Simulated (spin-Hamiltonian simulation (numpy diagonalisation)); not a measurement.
# Powder EPR of a spin-3/2 vacancy at 9.3 GHz

The curve is the simulated first-derivative EPR signal of a vacancy with spin 3/2 in a powder at 9.3 GHz. The parameters are chosen ones, not those of a real sample.

| parameter | value |
| --- | --- |
| electron spin S | 3/2 |
| g along x, y, z | 2.0029, 2.0029, 2.0029 |
| D, E (MHz) | 14.8, 0 |
| A(¹³C) along x, y, z (MHz) | 47.3, 47.3, 142 |
| isotopes | natural (1.1 % ¹³C) |
| microwave frequency (GHz) | 9.3 |
| line width, peak to peak (mT) | 0.054 |

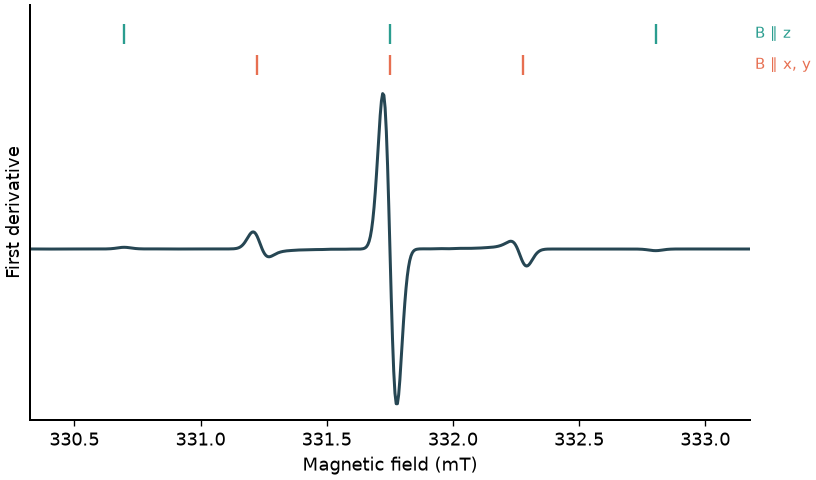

The marks above the curve show where single crystallites absorb with the field along the named axis, hyperfine splitting left out. Only 1.1 % of C atoms are ¹³C, so its hyperfine splitting of 1.7 to 5.1 mT leaves no more than faint satellites. Zero-field splitting gives three transitions instead of one. With the field along z they lie 330.7 to 332.8 mT, 1.1 mT apart; for this axis the step is 2|D|/(g μ_B), so |D| = 14.8 MHz.
